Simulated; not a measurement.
**Run report: ZrNH3Cl3F, molecular dynamics (part 1 of 4)**

The run: molecular dynamics of ZrNH3Cl3F. Method and program: RHF/def2-SVP.

It belongs to a series of runs on one base structure; here: dynamics from the highest image of the converged band.

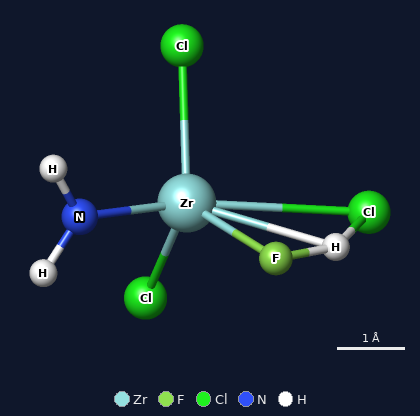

**Figure 1.** The starting structure (ball-and-stick view, seen at a tilt). Sticks mark near contacts.

The input
```yaml
crystal:
  periodic: [false, false, false]
  atoms:
    - { symbol: Zr, position_ang: [0.131015, -0.183714, -0.167297] }
    - { symbol: F, position_ang: [0.018596, 0.020983, 1.941071] }
    - { symbol: Cl, position_ang: [2.153313, 0.346638, -1.280511] }
    - { symbol: "N", position_ang: [-0.861626, 1.508076, -0.51805] }
    - { symbol: H, position_ang: [-1.863819, 1.608781, -0.521263] }
    - { symbol: H, position_ang: [-0.442521, 2.401724, -0.717663] }
    - { symbol: Cl, position_ang: [-1.357159, -1.747435, -1.143845] }
    - { symbol: Cl, position_ang: [1.356558, -2.120726, 1.432546] }
    - { symbol: H, position_ang: [0.625442, -0.944525, 2.089512] }
basis:
  gaussian: { orbitals: def2-SVP }
hamiltonian:
  xc: hf
md:
  timestep: 0.5
  n_steps: 200
  ensemble: nve
  temperature: 300.0
  initial_velocities: maxwell_boltzmann
  seed: 5434
```

Launched with:
```bash
dft run input.yaml --threads 2 --pin off --max-ram 3072MiB --backend cpu --events-out ev --progress --plain --runs-dir out
```

Log
```
Engine: dft, x86_64-unknown-linux-gnu
Functional definition: HF
  exchange = exact_x
  correlation = 0
1326 factors; integrals over basis functions are off by at most 4.6e-4 eV
mean field evaluation 1: about -42999.0533 eV, gradient 4.7e1 eV
mean field evaluation 2: about -42999.1716 eV, gradient 4.7e1 eV
mean field evaluation 4: about -43004.3401 eV, gradient 3.1e0 eV
mean field evaluation 8: about -43004.3937 eV, gradient 3.0e-1 eV
mean field -43004.39407649 eV, -1580.3823328856 hartree, gradient 8.3e-5 eV, S^2 0.000000; 0 other end points of the search recorded, 0 dependent functions left out
the calculation of the forces begins
reference -43004.39407649 eV, -1580.3823328856 hartree; 41, 41 occupied and 87, 87 virtual orbitals, 1326 factors
md step     0: t =     0.00 fs  T =   300.0 K  F+E_penalty+E_count = -43004.39407649 eV  E_kin = 0.271446 eV  conserved = -43004.12263049 eV  (40 SCF iters)
these checks for a lower state are left out or cut short: starts, cluster_reference, orbital_swaps, neighbouring_geometries, increment
1326 factors; integrals over basis functions are off by at most 4.5e-4 eV
mean field evaluation 16: about -43004.3884 eV, gradient 9.2e-1 eV
mean field -43004.39057053 eV, -1580.3822040439 hartree, gradient 2.7e-5 eV, S^2 0.000000; 0 other end points of the search recorded, 0 dependent functions left out
the calculation of the forces begins
reference -43004.39057053 eV, -1580.3822040439 hartree; 41, 41 occupied and 87, 87 virtual orbitals, 1326 factors
md step     1: t =     0.50 fs  T =   296.2 K  F+E_penalty+E_count = -43004.39057053 eV  E_kin = 0.268039 eV  conserved = -43004.12253180 eV  (40 SCF iters)
[... from here on the SCF iterations and repeated set-up lines of each step are left out, up to the last step ...]
md step     2: t =     1.00 fs  T =   286.7 K  F+E_penalty+E_count = -43004.38170370 eV  E_kin = 0.259413 eV  conserved = -43004.12229077 eV  (40 SCF iters)
md step     3: t =     1.50 fs  T =   275.4 K  F+E_penalty+E_count = -43004.37121282 eV  E_kin = 0.249188 eV  conserved = -43004.12202448 eV  (42 SCF iters)
md step     4: t =     2.00 fs  T =   266.8 K  F+E_penalty+E_count = -43004.36322647 eV  E_kin = 0.241367 eV  conserved = -43004.12185983 eV  (42 SCF iters)
md step     5: t =     2.50 fs  T =   263.5 K  F+E_penalty+E_count = -43004.36030316 eV  E_kin = 0.238434 eV  conserved = -43004.12186962 eV  (42 SCF iters)
md step     6: t =     3.00 fs  T =   265.5 K  F+E_penalty+E_count = -43004.36230210 eV  E_kin = 0.240264 eV  conserved = -43004.12203794 eV  (42 SCF iters)
md step     7: t =     3.50 fs  T =   270.0 K  F+E_penalty+E_count = -43004.36661922 eV  E_kin = 0.244346 eV  conserved = -43004.12227356 eV  (42 SCF iters)
md step     8: t =     4.00 fs  T =   273.1 K  F+E_penalty+E_count = -43004.36959390 eV  E_kin = 0.247135 eV  conserved = -43004.12245939 eV  (42 SCF iters)
md step     9: t =     4.50 fs  T =   271.7 K  F+E_penalty+E_count = -43004.36834231 eV  E_kin = 0.245839 eV  conserved = -43004.12250380 eV  (41 SCF iters)
md step    10: t =     5.00 fs  T =   265.1 K  F+E_penalty+E_count = -43004.36219954 eV  E_kin = 0.239823 eV  conserved = -43004.12237614 eV  (41 SCF iters)
md step    11: t =     5.50 fs  T =   255.4 K  F+E_penalty+E_count = -43004.35318924 eV  E_kin = 0.231066 eV  conserved = -43004.12212373 eV  (41 SCF iters)
md step    12: t =     6.00 fs  T =   246.9 K  F+E_penalty+E_count = -43004.34526231 eV  E_kin = 0.223400 eV  conserved = -43004.12186270 eV  (41 SCF iters)
md step    13: t =     6.50 fs  T =   244.0 K  F+E_penalty+E_count = -43004.34248469 eV  E_kin = 0.220756 eV  conserved = -43004.12172829 eV  (41 SCF iters)
md step    14: t =     7.00 fs  T =   248.8 K  F+E_penalty+E_count = -43004.34695490 eV  E_kin = 0.225155 eV  conserved = -43004.12180020 eV  (41 SCF iters)
md step    15: t =     7.50 fs  T =   260.3 K  F+E_penalty+E_count = -43004.35760828 eV  E_kin = 0.235562 eV  conserved = -43004.12204667 eV  (41 SCF iters)
md step    16: t =     8.00 fs  T =   274.5 K  F+E_penalty+E_count = -43004.37071221 eV  E_kin = 0.248372 eV  conserved = -43004.12234027 eV  (41 SCF iters)
md step    17: t =     8.50 fs  T =   286.5 K  F+E_penalty+E_count = -43004.38180919 eV  E_kin = 0.259274 eV  conserved = -43004.12253486 eV  (41 SCF iters)
md step    18: t =     9.00 fs  T =   293.3 K  F+E_penalty+E_count = -43004.38796581 eV  E_kin = 0.265422 eV  conserved = -43004.12254406 eV  (41 SCF iters)
md step    19: t =     9.50 fs  T =   294.8 K  F+E_penalty+E_count = -43004.38911963 eV  E_kin = 0.266742 eV  conserved = -43004.12237801 eV  (43 SCF iters)
md step    20: t =    10.00 fs  T =   293.8 K  F+E_penalty+E_count = -43004.38793300 eV  E_kin = 0.265803 eV  conserved = -43004.12213007 eV  (41 SCF iters)
md step    21: t =    10.50 fs  T =   294.4 K  F+E_penalty+E_count = -43004.38834781 eV  E_kin = 0.266422 eV  conserved = -43004.12192561 eV  (41 SCF iters)
md step    22: t =    11.00 fs  T =   300.4 K  F+E_penalty+E_count = -43004.39363585 eV  E_kin = 0.271779 eV  conserved = -43004.12185700 eV  (42 SCF iters)
md step    23: t =    11.50 fs  T =   312.8 K  F+E_penalty+E_count = -43004.40495002 eV  E_kin = 0.283010 eV  conserved = -43004.12194014 eV  (42 SCF iters)
md step    24: t =    12.00 fs  T =   330.4 K  F+E_penalty+E_count = -43004.42105161 eV  E_kin = 0.298934 eV  conserved = -43004.12211810 eV  (42 SCF iters)
md step    25: t =    12.50 fs  T =   350.2 K  F+E_penalty+E_count = -43004.43917702 eV  E_kin = 0.316875 eV  conserved = -43004.12230177 eV  (41 SCF iters)
md step    26: t =    13.00 fs  T =   369.2 K  F+E_penalty+E_count = -43004.45643339 eV  E_kin = 0.334019 eV  conserved = -43004.12241480 eV  (41 SCF iters)
md step    27: t =    13.50 fs  T =   385.3 K  F+E_penalty+E_count = -43004.47103261 eV  E_kin = 0.348615 eV  conserved = -43004.12241744 eV  (41 SCF iters)
md step    28: t =    14.00 fs  T =   398.6 K  F+E_penalty+E_count = -43004.48294479 eV  E_kin = 0.360629 eV  conserved = -43004.12231620 eV  (41 SCF iters)
md step    29: t =    14.50 fs  T =   410.7 K  F+E_penalty+E_count = -43004.49378636 eV  E_kin = 0.371619 eV  conserved = -43004.12216716 eV  (41 SCF iters)
md step    30: t =    15.00 fs  T =   424.2 K  F+E_penalty+E_count = -43004.50591384 eV  E_kin = 0.383852 eV  conserved = -43004.12206155 eV  (41 SCF iters)
md step    31: t =    15.50 fs  T =   440.9 K  F+E_penalty+E_count = -43004.52099915 eV  E_kin = 0.398920 eV  conserved = -43004.12207922 eV  (42 SCF iters)
md step    32: t =    16.00 fs  T =   460.4 K  F+E_penalty+E_count = -43004.53881519 eV  E_kin = 0.416584 eV  conserved = -43004.12223122 eV  (42 SCF iters)
md step    33: t =    16.50 fs  T =   480.4 K  F+E_penalty+E_count = -43004.55708785 eV  E_kin = 0.434648 eV  conserved = -43004.12243966 eV  (42 SCF iters)
md step    34: t =    17.00 fs  T =   497.5 K  F+E_penalty+E_count = -43004.57269826 eV  E_kin = 0.450119 eV  conserved = -43004.12257917 eV  (41 SCF iters)
md step    35: t =    17.50 fs  T =   509.5 K  F+E_penalty+E_count = -43004.58359450 eV  E_kin = 0.461041 eV  conserved = -43004.12255353 eV  (41 SCF iters)
md step    36: t =    18.00 fs  T =   517.1 K  F+E_penalty+E_count = -43004.59025739 eV  E_kin = 0.467903 eV  conserved = -43004.12235445 eV  (41 SCF iters)
md step    37: t =    18.50 fs  T =   523.6 K  F+E_penalty+E_count = -43004.59582306 eV  E_kin = 0.473753 eV  conserved = -43004.12207003 eV  (42 SCF iters)
md step    38: t =    19.00 fs  T =   533.7 K  F+E_penalty+E_count = -43004.60472135 eV  E_kin = 0.482879 eV  conserved = -43004.12184211 eV  (42 SCF iters)
md step    39: t =    19.50 fs  T =   551.2 K  F+E_penalty+E_count = -43004.62052546 eV  E_kin = 0.498697 eV  conserved = -43004.12182838 eV  (41 SCF iters)
md step    40: t =    20.00 fs  T =   576.8 K  F+E_penalty+E_count = -43004.64398164 eV  E_kin = 0.521939 eV  conserved = -43004.12204313 eV  (41 SCF iters)
md step    41: t =    20.50 fs  T =   608.0 K  F+E_penalty+E_count = -43004.67245386 eV  E_kin = 0.550097 eV  conserved = -43004.12235729 eV  (41 SCF iters)
md step    42: t =    21.00 fs  T =   639.2 K  F+E_penalty+E_count = -43004.70107880 eV  E_kin = 0.578387 eV  conserved = -43004.12269138 eV  (41 SCF iters)
md step    43: t =    21.50 fs  T =   665.0 K  F+E_penalty+E_count = -43004.72461325 eV  E_kin = 0.601702 eV  conserved = -43004.12291140 eV  (41 SCF iters)
md step    44: t =    22.00 fs  T =   681.5 K  F+E_penalty+E_count = -43004.73958920 eV  E_kin = 0.616663 eV  conserved = -43004.12292597 eV  (41 SCF iters)
md step    45: t =    22.50 fs  T =   688.6 K  F+E_penalty+E_count = -43004.74574312 eV  E_kin = 0.623025 eV  conserved = -43004.12271845 eV  (41 SCF iters)
md step    46: t =    23.00 fs  T =   689.5 K  F+E_penalty+E_count = -43004.74626086 eV  E_kin = 0.623899 eV  conserved = -43004.12236225 eV  (41 SCF iters)
md step    47: t =    23.50 fs  T =   690.3 K  F+E_penalty+E_count = -43004.74660066 eV  E_kin = 0.624589 eV  conserved = -43004.12201148 eV  (41 SCF iters)
md step    48: t =    24.00 fs  T =   696.6 K  F+E_penalty+E_count = -43004.75209830 eV  E_kin = 0.630255 eV  conserved = -43004.12184314 eV  (41 SCF iters)
md step    49: t =    24.50 fs  T =   711.0 K  F+E_penalty+E_count = -43004.76528452 eV  E_kin = 0.643325 eV  conserved = -43004.12195942 eV  (41 SCF iters)
md step    50: t =    25.00 fs  T =   731.7 K  F+E_penalty+E_count = -43004.78437209 eV  E_kin = 0.662057 eV  conserved = -43004.12231493 eV  (41 SCF iters)
md step    51: t =    25.50 fs  T =   752.9 K  F+E_penalty+E_count = -43004.80397449 eV  E_kin = 0.681243 eV  conserved = -43004.12273195 eV  (41 SCF iters)
md step    52: t =    26.00 fs  T =   767.9 K  F+E_penalty+E_count = -43004.81780397 eV  E_kin = 0.694802 eV  conserved = -43004.12300239 eV  (41 SCF iters)
md step    53: t =    26.50 fs  T =   772.3 K  F+E_penalty+E_count = -43004.82182677 eV  E_kin = 0.698822 eV  conserved = -43004.12300484 eV  (41 SCF iters)
md step    54: t =    27.00 fs  T =   766.3 K  F+E_penalty+E_count = -43004.81611663 eV  E_kin = 0.693354 eV  conserved = -43004.12276269 eV  (41 SCF iters)
md step    55: t =    27.50 fs  T =   753.8 K  F+E_penalty+E_count = -43004.80450975 eV  E_kin = 0.682092 eV  conserved = -43004.12241771 eV  (41 SCF iters)
md step    56: t =    28.00 fs  T =   740.8 K  F+E_penalty+E_count = -43004.79244568 eV  E_kin = 0.670304 eV  conserved = -43004.12214211 eV  (41 SCF iters)
md step    57: t =    28.50 fs  T =   731.9 K  F+E_penalty+E_count = -43004.78432268 eV  E_kin = 0.662278 eV  conserved = -43004.12204426 eV  (41 SCF iters)
md step    58: t =    29.00 fs  T =   729.1 K  F+E_penalty+E_count = -43004.78179558 eV  E_kin = 0.659668 eV  conserved = -43004.12212713 eV  (41 SCF iters)
md step    59: t =    29.50 fs  T =   730.9 K  F+E_penalty+E_count = -43004.78367108 eV  E_kin = 0.661356 eV  conserved = -43004.12231534 eV  (41 SCF iters)
md step    60: t =    30.00 fs  T =   734.4 K  F+E_penalty+E_count = -43004.78703350 eV  E_kin = 0.664520 eV  conserved = -43004.12251380 eV  (41 SCF iters)
md step    61: t =    30.50 fs  T =   736.2 K  F+E_penalty+E_count = -43004.78875791 eV  E_kin = 0.666085 eV  conserved = -43004.12267268 eV  (41 SCF iters)
md step    62: t =    31.00 fs  T =   733.7 K  F+E_penalty+E_count = -43004.78660005 eV  E_kin = 0.663891 eV  conserved = -43004.12270898 eV  (41 SCF iters)
md step    63: t =    31.50 fs  T =   726.4 K  F+E_penalty+E_count = -43004.77995148 eV  E_kin = 0.657306 eV  conserved = -43004.12264520 eV  (41 SCF iters)
md step    64: t =    32.00 fs  T =   715.3 K  F+E_penalty+E_count = -43004.76975488 eV  E_kin = 0.647236 eV  conserved = -43004.12251857 eV  (41 SCF iters)
md step    65: t =    32.50 fs  T =   702.4 K  F+E_penalty+E_count = -43004.75792992 eV  E_kin = 0.635536 eV  conserved = -43004.12239401 eV  (41 SCF iters)
md step    66: t =    33.00 fs  T =   689.7 K  F+E_penalty+E_count = -43004.74636048 eV  E_kin = 0.624028 eV  conserved = -43004.12233259 eV  (41 SCF iters)
md step    67: t =    33.50 fs  T =   678.2 K  F+E_penalty+E_count = -43004.73596886 eV  E_kin = 0.613618 eV  conserved = -43004.12235125 eV  (41 SCF iters)
md step    68: t =    34.00 fs  T =   667.6 K  F+E_penalty+E_count = -43004.72646843 eV  E_kin = 0.604058 eV  conserved = -43004.12241029 eV  (40 SCF iters)
md step    69: t =    34.50 fs  T =   657.1 K  F+E_penalty+E_count = -43004.71696627 eV  E_kin = 0.594522 eV  conserved = -43004.12244426 eV  (41 SCF iters)
md step    70: t =    35.00 fs  T =   646.0 K  F+E_penalty+E_count = -43004.70696235 eV  E_kin = 0.584553 eV  conserved = -43004.12240943 eV  (41 SCF iters)
md step    71: t =    35.50 fs  T =   635.2 K  F+E_penalty+E_count = -43004.69699257 eV  E_kin = 0.574713 eV  conserved = -43004.12227916 eV  (41 SCF iters)
md step    72: t =    36.00 fs  T =   626.1 K  F+E_penalty+E_count = -43004.68865276 eV  E_kin = 0.566479 eV  conserved = -43004.12217419 eV  (41 SCF iters)
md step    73: t =    36.50 fs  T =   620.5 K  F+E_penalty+E_count = -43004.68355253 eV  E_kin = 0.561422 eV  conserved = -43004.12213037 eV  (41 SCF iters)
md step    74: t =    37.00 fs  T =   619.1 K  F+E_penalty+E_count = -43004.68238781 eV  E_kin = 0.560204 eV  conserved = -43004.12218356 eV  (41 SCF iters)
md step    75: t =    37.50 fs  T =   621.2 K  F+E_penalty+E_count = -43004.68435536 eV  E_kin = 0.562046 eV  conserved = -43004.12230966 eV  (41 SCF iters)
md step    76: t =    38.00 fs  T =   624.5 K  F+E_penalty+E_count = -43004.68751737 eV  E_kin = 0.565078 eV  conserved = -43004.12243977 eV  (41 SCF iters)
md step    77: t =    38.50 fs  T =   627.0 K  F+E_penalty+E_count = -43004.68985393 eV  E_kin = 0.567350 eV  conserved = -43004.12250410 eV  (40 SCF iters)
md step    78: t =    39.00 fs  T =   627.6 K  F+E_penalty+E_count = -43004.69035502 eV  E_kin = 0.567889 eV  conserved = -43004.12246641 eV  (41 SCF iters)
md step    79: t =    39.50 fs  T =   627.0 K  F+E_penalty+E_count = -43004.68962119 eV  E_kin = 0.567291 eV  conserved = -43004.12233012 eV  (41 SCF iters)
md step    80: t =    40.00 fs  T =   627.4 K  F+E_penalty+E_count = -43004.68982154 eV  E_kin = 0.567688 eV  conserved = -43004.12213386 eV  (41 SCF iters)
md step    81: t =    40.50 fs  T =   632.3 K  F+E_penalty+E_count = -43004.69406156 eV  E_kin = 0.572114 eV  conserved = -43004.12194769 eV  (46 SCF iters)
md step    82: t =    41.00 fs  T =   644.7 K  F+E_penalty+E_count = -43004.70524332 eV  E_kin = 0.583381 eV  conserved = -43004.12186257 eV  (41 SCF iters)
md step    83: t =    41.50 fs  T =   666.1 K  F+E_penalty+E_count = -43004.72463282 eV  E_kin = 0.602678 eV  conserved = -43004.12195501 eV  (41 SCF iters)
md step    84: t =    42.00 fs  T =   694.6 K  F+E_penalty+E_count = -43004.75070881 eV  E_kin = 0.628478 eV  conserved = -43004.12223055 eV  (41 SCF iters)
md step    85: t =    42.50 fs  T =   725.6 K  F+E_penalty+E_count = -43004.77912211 eV  E_kin = 0.656526 eV  conserved = -43004.12259627 eV  (41 SCF iters)
md step    86: t =    43.00 fs  T =   753.0 K  F+E_penalty+E_count = -43004.80419634 eV  E_kin = 0.681320 eV  conserved = -43004.12287592 eV  (41 SCF iters)
md step    87: t =    43.50 fs  T =   772.1 K  F+E_penalty+E_count = -43004.82154913 eV  E_kin = 0.698621 eV  conserved = -43004.12292842 eV  (41 SCF iters)
md step    88: t =    44.00 fs  T =   782.1 K  F+E_penalty+E_count = -43004.83038174 eV  E_kin = 0.707679 eV  conserved = -43004.12270295 eV  (41 SCF iters)
md step    89: t =    44.50 fs  T =   786.7 K  F+E_penalty+E_count = -43004.83415425 eV  E_kin = 0.711850 eV  conserved = -43004.12230454 eV  (41 SCF iters)
md step    90: t =    45.00 fs  T =   792.4 K  F+E_penalty+E_count = -43004.83895856 eV  E_kin = 0.717018 eV  conserved = -43004.12194040 eV  (41 SCF iters)
md step    91: t =    45.50 fs  T =   805.2 K  F+E_penalty+E_count = -43004.85035638 eV  E_kin = 0.728551 eV  conserved = -43004.12180520 eV  (41 SCF iters)
md step    92: t =    46.00 fs  T =   827.2 K  F+E_penalty+E_count = -43004.87042705 eV  E_kin = 0.748461 eV  conserved = -43004.12196605 eV  (41 SCF iters)
md step    93: t =    46.50 fs  T =   855.9 K  F+E_penalty+E_count = -43004.89672925 eV  E_kin = 0.774397 eV  conserved = -43004.12233252 eV  (41 SCF iters)
md step    94: t =    47.00 fs  T =   885.2 K  F+E_penalty+E_count = -43004.92363987 eV  E_kin = 0.800915 eV  conserved = -43004.12272512 eV  (41 SCF iters)
md step    95: t =    47.50 fs  T =   908.6 K  F+E_penalty+E_count = -43004.94508242 eV  E_kin = 0.822105 eV  conserved = -43004.12297787 eV  (41 SCF iters)
md step    96: t =    48.00 fs  T =   921.8 K  F+E_penalty+E_count = -43004.95710794 eV  E_kin = 0.834103 eV  conserved = -43004.12300533 eV  (41 SCF iters)
md step    97: t =    48.50 fs  T =   924.4 K  F+E_penalty+E_count = -43004.95927284 eV  E_kin = 0.836458 eV  conserved = -43004.12281525 eV  (41 SCF iters)
md step    98: t =    49.00 fs  T =   919.6 K  F+E_penalty+E_count = -43004.95455044 eV  E_kin = 0.832059 eV  conserved = -43004.12249122 eV  (41 SCF iters)
md step    99: t =    49.50 fs  T =   912.7 K  F+E_penalty+E_count = -43004.94801588 eV  E_kin = 0.825852 eV  conserved = -43004.12216349 eV  (41 SCF iters)
md step   100: t =    50.00 fs  T =   909.4 K  F+E_penalty+E_count = -43004.94478623 eV  E_kin = 0.822820 eV  conserved = -43004.12196586 eV  (42 SCF iters)
md step   101: t =    50.50 fs  T =   912.8 K  F+E_penalty+E_count = -43004.94792827 eV  E_kin = 0.825950 eV  conserved = -43004.12197873 eV  (41 SCF iters)
md step   102: t =    51.00 fs  T =   922.9 K  F+E_penalty+E_count = -43004.95721844 eV  E_kin = 0.835033 eV  conserved = -43004.12218578 eV  (41 SCF iters)
md step   103: t =    51.50 fs  T =   936.0 K  F+E_penalty+E_count = -43004.96940195 eV  E_kin = 0.846924 eV  conserved = -43004.12247841 eV  (41 SCF iters)
md step   104: t =    52.00 fs  T =   947.3 K  F+E_penalty+E_count = -43004.97986707 eV  E_kin = 0.857154 eV  conserved = -43004.12271301 eV  (46 SCF iters)
md step   105: t =    52.50 fs  T =   952.8 K  F+E_penalty+E_count = -43004.98486300 eV  E_kin = 0.862077 eV  conserved = -43004.12278602 eV  (41 SCF iters)
md step   106: t =    53.00 fs  T =   950.9 K  F+E_penalty+E_count = -43004.98311037 eV  E_kin = 0.860426 eV  conserved = -43004.12268427 eV  (41 SCF iters)
md step   107: t =    53.50 fs  T =   943.3 K  F+E_penalty+E_count = -43004.97603188 eV  E_kin = 0.853548 eV  conserved = -43004.12248368 eV  (41 SCF iters)
md step   108: t =    54.00 fs  T =   933.1 K  F+E_penalty+E_count = -43004.96659307 eV  E_kin = 0.844327 eV  conserved = -43004.12226576 eV  (41 SCF iters)
```

Cost: the run behind this (9 atoms in its input) took 4.7 min of wall time on 2 threads of AMD EPYC 9R45 (Zen 5), with a peak memory of 0.34 GiB. The host was shared with other jobs. The program was a development build.
